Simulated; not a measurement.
## Electronic structure of C₂H₅NSi (SMILES [SiH3]C1C=N1) in real space

Input file:

```
crystal:
  periodic: [false, false, false]
  atoms:
    - {symbol: Si, position_ang: [-0.493321, 0.904974, -0.752896]}
    - {symbol: C, position_ang: [0.326393, -0.645048, -0.106496]}
    - {symbol: C, position_ang: [0.442887, -0.960599, 1.307319]}
    - {symbol: N, position_ang: [1.516090, -0.495381, 0.892457]}
    - {symbol: H, position_ang: [-1.833969, 0.573222, -1.308825]}
    - {symbol: H, position_ang: [-0.647884, 1.871308, 0.365692]}
    - {symbol: H, position_ang: [0.319871, 1.521054, -1.834381]}
    - {symbol: H, position_ang: [0.447261, -1.474664, -0.804340]}
    - {symbol: H, position_ang: [0.011172, -1.341167, 2.224469]}
basis:
  gaussian: {orbitals: def2-TZVPP}
hamiltonian: {xc: pbe0, dispersion: d4}
output: {orbitals: {seedname: orbitals}}
```

Run with:

```sh
dft run in.yaml --threads 2 --pin off --events-out ev --progress --plain --max-ram 4352MiB
```

Geometry: PBE0-D4/def2-TZVP.

All numbers below come from an electronic-structure code, RKS PBE0-D4/def2-TZVPP.

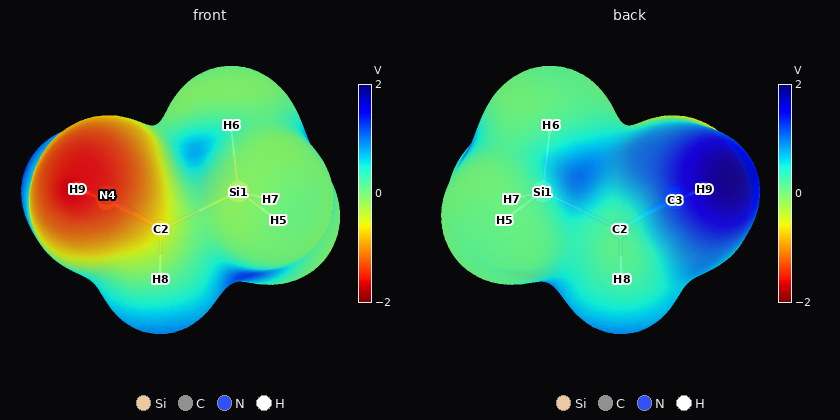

Figure 1. The molecular electrostatic potential painted on the density surface at 0.002 e/bohr³, seen from the front and from behind; red is negative and blue positive.

Where is the surface potential most negative and most positive?

Answer. The most negative region (about −1.6 V) lies over N4, the most positive (about +1.8 V) over H9. N4 is a likely acceptor of a hydrogen bond.

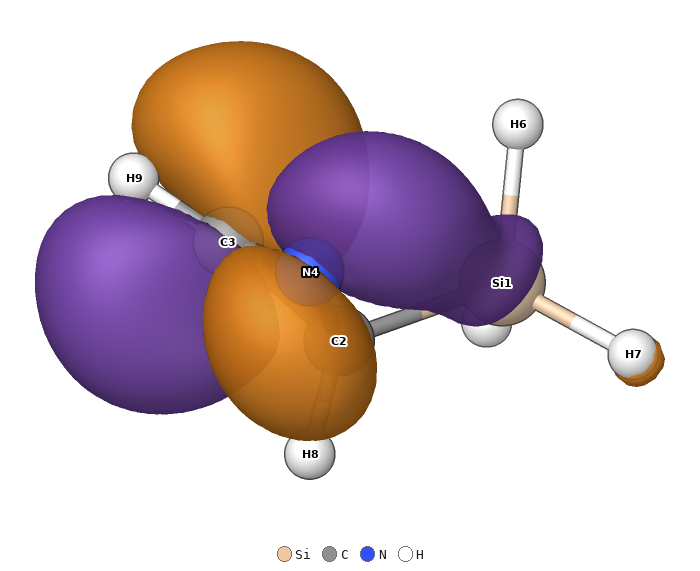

Figure 2. One frontier orbital at ±0.1 Å⁻³ᐟ² (orange and purple are the two phases), seen at a tilt.

Which orbital is it: HOMO or LUMO?

Answer. The LUMO, at −0.83 eV. By Hirshfeld shares it lies mainly on C3 (about 40 %), N4 (about 35 %) and H9 (about 5 %); π-antibonding (π*) across C3–N4.

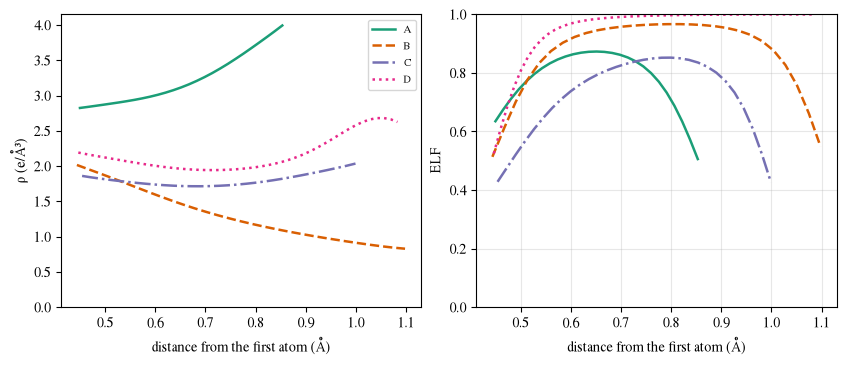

Figure 3. Total electron density and electron localisation function along straight lines between neighbouring atoms. The curves leave out the atomic cores.

Which curve belongs to which contact (C–C, C–H, C–N and C–Si)? The first atom named is at distance zero.

Answer. Curve A: C–N (1.24 Å): the density is about 3 e/Å³ at the midpoint; the ELF peaks at about 0.85 between the atoms; a short, multiple covalent bond. Curve B: C–Si (1.87 Å): ρ is about 0.98 e/Å³ halfway; the ELF peaks at about 0.95 between the atoms (a covalent bond). Curve C: C–C (1.45 Å): ρ at the midpoint is about 1.7 e/Å³; the ELF peaks at about 0.85 between the atoms; a covalent bond. Curve D: C–H (1.08 Å): the density is about 2.1 e/Å³ at the midpoint; the ELF climbs to about 1 towards the hydrogen, as it does in any bond to H; a covalent bond by its length.

Time and hardware: the PBE0-D4/def2-TZVPP single point behind this (9 atoms in its input) took 2.3 s on 2 threads of Arm Neoverse V2. The host was shared, and the program was a development build.
